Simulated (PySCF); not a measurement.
## Run report: C₃H₂N₂, frequency calculation

- system: C₃H₂N₂, SMILES N#CCC#N
- method: B3LYP/pcSseg-1 displacements along normal modes, gas phase (PySCF 2.14.0)

The input sets isotopic masses.

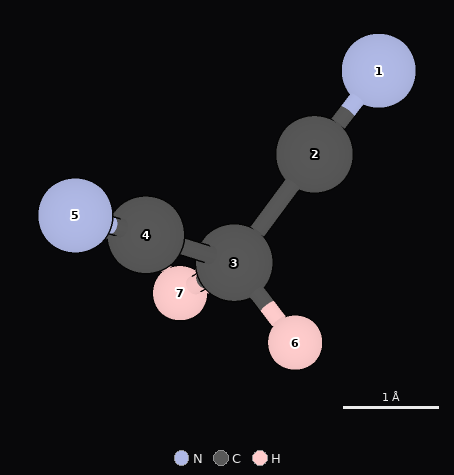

The structure as given in the input (ball-and-stick view, seen at a tilt; atoms are numbered from 1 in the order of the input).

**Key numbers**

| quantity | value |
| --- | --- |
| outcome | converged |
| wavenumbers, lowest and highest | 147 and 3056 cm⁻¹ |
| hardware | 1 CPU thread, shared host |
| wall time | 3 min |
| peak memory | 0.5 GiB |

**Input**
```
{"job": {"xc": "B3LYP", "basis": "pcSseg-1", "grid": 2, "temperatures": [298.15, 500], "kind": "vib", "mass_numbers": [14, 12, 12, 12, 14, 2, 1]}, "charge": 0, "multiplicity": 1}
N      1.716362    -1.676286     0.699419
C      0.788776    -0.995629     0.649153
C     -0.412196    -0.158323     0.590830
C     -0.122821     1.258917     0.357432
N      0.076990     2.378257     0.174707
H     -0.966423    -0.260648     1.532480
H     -1.067355    -0.526671    -0.208832
```

The first line tells a small driver script what to run in PySCF; the rest is the geometry in Å.

Launched with:
```bash
OMP_NUM_THREADS=1 python <driver script> task.json out
```

**The program's output**
```
mode    cm-1    km/mol   phi_rrr   E(+)/cm-1  E(-)/cm-1
  1    146.74    10.62      -5.1      27.48      27.85
  2    316.83     0.90       2.3      59.05      58.48
  3    363.42     0.16       0.3      66.23      66.28
  4    373.24     0.26       0.2      68.10      68.03
  5    582.95     0.36      -5.2     104.82     105.20
  6    831.75     1.90       0.3     149.85     149.69
  7    861.65     1.67      -0.7     155.17     155.17
  8    902.59     3.75     -33.9     161.15     163.67
  9   1077.08     5.73      -0.7     193.97     193.93
 10   1278.43    11.61      24.1     231.46     229.91
 11   1309.20     3.35       2.0     236.50     236.42
 12   2242.63     0.57   -1232.9     362.44     451.06
 13   2372.02     1.46      17.9     428.00     426.71
 14   2377.11     0.44    -439.9     412.48     444.14
 15   3056.03     2.94    1960.6     626.17     485.50
```

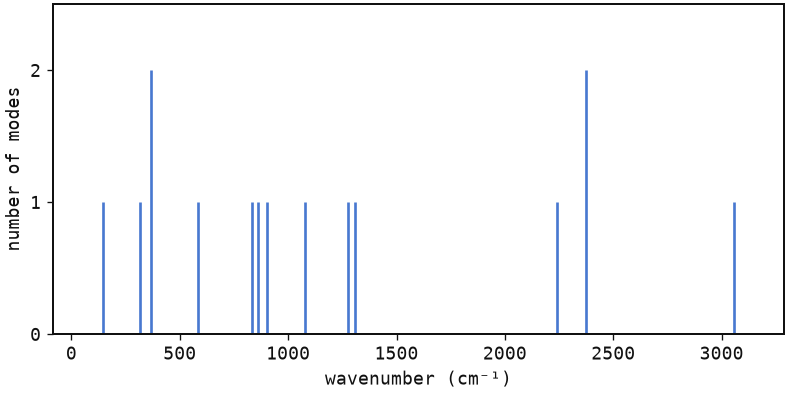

Harmonic vibrational wavenumbers from the force constants; neighbouring modes closer than 13 cm⁻¹ are counted in one stick. 15 modes from 147 to 3056 cm⁻¹, none imaginary.

Hardware: one thread of Intel Xeon Platinum 8488C. The machine was shared with other jobs.
